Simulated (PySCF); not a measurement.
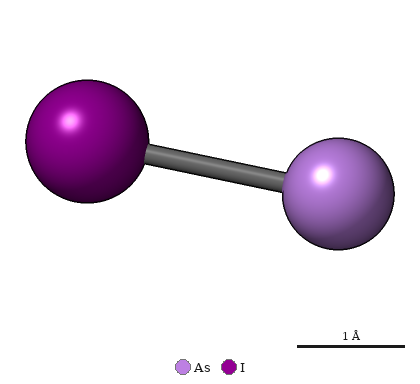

A diatomic species, drawn at its MN15/STO-3G (UKS) bond length. The species has charge +1 and is a spin doublet. Singly occupied orbitals: π↑. Program: PySCF 2.14.0; non-relativistic.

Give the equilibrium distance, the harmonic wavenumber and the dissociation energy to ground-configuration atoms with MN15/STO-3G (UKS); PBE0/STO-3G (UKS); PW91/STO-3G (UKS).

The species is AsI⁺.

```json
{"level": "MN15/STO-3G (UKS)", "r_e (Å)": "2.422", "ω_e (cm⁻¹)": "340", "D_e (eV)": "4.09"}
{"level": "PBE0/STO-3G (UKS)", "r_e (Å)": "2.431", "ω_e (cm⁻¹)": "335", "D_e (eV)": "4.22"}
{"level": "PW91/STO-3G (UKS)", "r_e (Å)": "2.451", "ω_e (cm⁻¹)": "322", "D_e (eV)": "4.77"}
```
